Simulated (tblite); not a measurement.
# [CrS4]2− (SMILES [S]=[Cr-2](=[S])(=[S])=[S]): GFN2-xTB (ALPB methanol, solution state bar1mol)

Aim: the vertical singlet–triplet gap of [CrS4]2− at GFN2-xTB (ALPB methanol, solution state bar1mol), from 2 runs. 

The results are computed with tblite 0.8.0.

8 further runs of the same task are left out: 2 that didn't finish, 6 set aside as unsound or not needed.

### Step 1. The structure to begin with

The species is [CrS4]2− (5 atoms), meant as a singlet with charge -2. As SMILES, `[S]=[Cr-2](=[S])(=[S])=[S]`. The shape comes from GFN2-xTB, which is rough for such elements, and wasn't checked as a minimum.

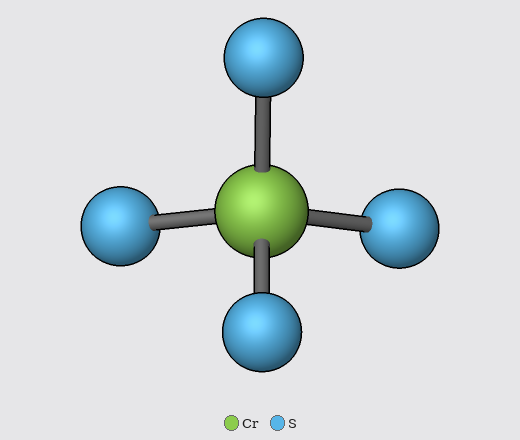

Viewed from a chosen angle; chromium green, sulfur blue.

### Step 2. The charge distribution at GFN2-xTB (ALPB methanol, solution state bar1mol)

File molecule.xyz:

```xyz
5

Cr    -0.001420    -0.001320    -0.001280
S      0.010530    -0.016540     2.088980
S      1.966060     0.011430    -0.706030
S     -0.990840     1.712480    -0.675840
S     -0.984330    -1.706060    -0.705820
```

File job.py:

```python
import json
import numpy as np
from tblite.interface import Calculator
from tblite.interface import symbols_to_numbers

symbols = list(map(str, np.loadtxt("molecule.xyz", skiprows=2, usecols=0, dtype=str, ndmin=1)))
numbers = np.array(symbols_to_numbers(symbols))
positions = np.loadtxt("molecule.xyz", skiprows=2, usecols=(1, 2, 3), ndmin=2) / 0.52917721

calculator = Calculator("GFN2-xTB", numbers, positions, charge=-2, uhf=0)
calculator.set("verbosity", 0)
calculator.add("spin-polarization", 1.0)
calculator.add("alpb-solvation", "methanol", "bar1mol")
calculator.add("bond-orders")
calculator.add("molecular-multipoles")
sp = calculator.singlepoint()

thr = 0.1
print(f"Total energy: {sp.get('energy'):.8f} Eh")
eps = np.atleast_2d(sp.get("orbital-energies")) * 27.211386
occ = np.atleast_2d(sp.get("orbital-occupations"))
filled = occ.sum(axis=0) if eps.shape[0] == 1 else occ[0]
homo = np.nonzero(filled > 0.5)[0].max()
print(f"HOMO {eps[0, homo]:.4f} eV")
if homo + 1 < eps.shape[1]:
    print(f"LUMO {eps[0, homo + 1]:.4f} eV, gap {eps[0, homo + 1] - eps[0, homo]:.4f} eV")
mu = sp.get("dipole") * 2.541746
print(f"|mu|: {np.linalg.norm(mu):.4f} D, components " + " ".join(f"{c:.4f}" for c in mu))
q = sp.get("charges")
print("atom     charge    atomic energy/Eh")
for i, (s, e) in enumerate(zip(symbols, sp.get("energies"))):
    print(f"{s:<2}{i + 1:<3} {q[i]:9.4f} {e:14.6f}")
bo = sp.get("bond-orders")
bo = bo[..., 0] if bo.ndim == 3 else bo
print("Bond orders above {}:".format(thr))
for i in range(len(symbols)):
    for k in range(i):
        if bo[i, k] > thr:
            print(f"  {symbols[k]}{k + 1}-{symbols[i]}{i + 1}  {bo[i, k]:.3f}")
print("traceless quadrupole (xx xy yy xz yz zz, e bohr^2):", np.round(sp.get("quadrupole"), 4))
out = {k: np.asarray(sp.get(k)).tolist() for k in ("energy", "gradient", "charges", "dipole", "orbital-energies", "orbital-occupations", "bond-orders", "energies", "quadrupole")}
out.update(symbols=symbols, positions=(positions * 0.529177210903).tolist())
json.dump(out, open("results.json", "w"))
```

On the command line:

```console
$ python job.py
```

The log of the run:

```text
Total energy: -15.76554441 Eh
HOMO -9.1725 eV
LUMO -7.3474 eV, gap 1.8251 eV
|mu|: 0.0140 D, components -0.0069 -0.0093 -0.0079
atom     charge    atomic energy/Eh
Cr1      0.4371      -2.186167
S 2     -0.6090      -3.394728
S 3     -0.6089      -3.394658
S 4     -0.6095      -3.394943
S 5     -0.6097      -3.395049
Bond orders above 0.1:
  Cr1-S2  1.844
  Cr1-S3  1.843
  S2-S3  0.119
traceless quadrupole (xx xy yy xz yz zz, e bohr^2): [ 0.0447 -0.0415 -0.0851  0.008  -0.0361  0.0404]
```

Run time: 0.22 s. Hardware: 1 thread of Arm Neoverse N1, shared host.

Atomic charges (e):

```
atom  Mulliken
 Cr1    +0.437
  S2    -0.609
  S3    -0.609
  S4    -0.610
  S5    -0.610
```

### Step 3. The triplet

File geom.xyz:

```xyz
5

Cr    -0.001420    -0.001320    -0.001280
S      0.010530    -0.016540     2.088980
S      1.966060     0.011430    -0.706030
S     -0.990840     1.712480    -0.675840
S     -0.984330    -1.706060    -0.705820
```

File run.py:

```python
import json
import numpy as np
from tblite.interface import Calculator
from tblite.interface import symbols_to_numbers

symbols = list(map(str, np.loadtxt("geom.xyz", skiprows=2, usecols=0, dtype=str, ndmin=1)))
numbers = np.array(symbols_to_numbers(symbols))
positions = np.loadtxt("geom.xyz", skiprows=2, usecols=(1, 2, 3), ndmin=2) / 0.5291772

calc = Calculator("GFN2-xTB", numbers, positions, charge=-2, uhf=2)
calc.set("verbosity", 0)
calc.add("spin-polarization", 1.0)
calc.add("alpb-solvation", "methanol", "bar1mol")
calc.add("bond-orders")
calc.add("molecular-multipoles")
result = calc.singlepoint()

thr = 0.2
print(f"total energy: {result.get('energy'):.8f} Eh")
eps = np.atleast_2d(result.get("orbital-energies")) * 27.211386
occ = np.atleast_2d(result.get("orbital-occupations"))
filled = occ.sum(axis=0) if eps.shape[0] == 1 else occ[0]
homo = np.nonzero(filled > 0.5)[0].max()
print(f"HOMO {eps[0, homo]:.4f} eV")
if homo + 1 < eps.shape[1]:
    print(f"LUMO {eps[0, homo + 1]:.4f} eV, gap {eps[0, homo + 1] - eps[0, homo]:.4f} eV")
mu = result.get("dipole") * 2.541746
print(f"dipole: {np.linalg.norm(mu):.4f} D, components " + " ".join(f"{c:.4f}" for c in mu))
q = result.get("charges")
print("atom     charge    atomic energy/Eh")
for i, (s, e) in enumerate(zip(symbols, result.get("energies"))):
    print(f"{s:<2}{i + 1:<3} {q[i]:9.4f} {e:14.6f}")
bo = result.get("bond-orders")
bo = bo[..., 0] if bo.ndim == 3 else bo
print("Bond orders above {}:".format(thr))
for i in range(len(symbols)):
    for k in range(i):
        if bo[i, k] > thr:
            print(f"  {symbols[k]}{k + 1}-{symbols[i]}{i + 1}  {bo[i, k]:.3f}")
print("traceless quadrupole (xx xy yy xz yz zz, e bohr^2):", np.round(result.get("quadrupole"), 4))
out = {k: np.asarray(result.get(k)).tolist() for k in ("energy", "gradient", "charges", "dipole", "orbital-energies", "orbital-occupations", "bond-orders", "energies", "quadrupole")}
out.update(symbols=symbols, positions=(positions * 0.529177210903).tolist())
json.dump(out, open("results.json", "w"))
```

On the command line:

```console
$ python run.py
```

The log of the run:

```text
total energy: -15.70787750 Eh
HOMO -7.5758 eV
LUMO -7.5750 eV, gap 0.0008 eV
dipole: 0.0083 D, components -0.0050 -0.0046 -0.0046
atom     charge    atomic energy/Eh
Cr1      0.4395      -2.130458
S 2     -0.6095      -3.394192
S 3     -0.6095      -3.394200
S 4     -0.6099      -3.394381
S 5     -0.6106      -3.394646
Bond orders above 0.2:
  Cr1-S2  1.489
  Cr1-S3  1.491
traceless quadrupole (xx xy yy xz yz zz, e bohr^2): [ 0.0434 -0.0533 -0.0902  0.0045 -0.0447  0.0467]
```

It took 0.22 s on 1 thread of Arm Neoverse N1, shared host.

Atomic charges (e):

```
atom  Mulliken
 Cr1    +0.439
  S2    -0.609
  S3    -0.610
  S4    -0.610
  S5    -0.611
```

### Step 4. What came out

Level: GFN2-xTB (ALPB methanol, solution state bar1mol).

| quantity | value |
| --- | --- |
| singlet: total energy | -15.76554 Eh |
| singlet: HOMO energy | -9.17 eV |
| singlet: LUMO energy | -7.35 eV |
| singlet: HOMO–LUMO gap | 1.83 eV |
| singlet: largest force on an atom | 0.080 eV/Å |
| triplet: total energy | -15.70788 Eh |
| triplet: HOMO energy (as the program lists it) | -7.58 eV |
| triplet: LUMO energy (as the program lists it) | -7.57 eV |
| triplet: largest force on an atom | 1.282 eV/Å |
| vertical energy of the triplet above the singlet | 1.569 eV |

**Reading.** At this shape the triplet lies 1.57 eV (151 kJ/mol) above the singlet. Mulliken charges (singlet) run from -0.61 on S5 to +0.44 on Cr1.
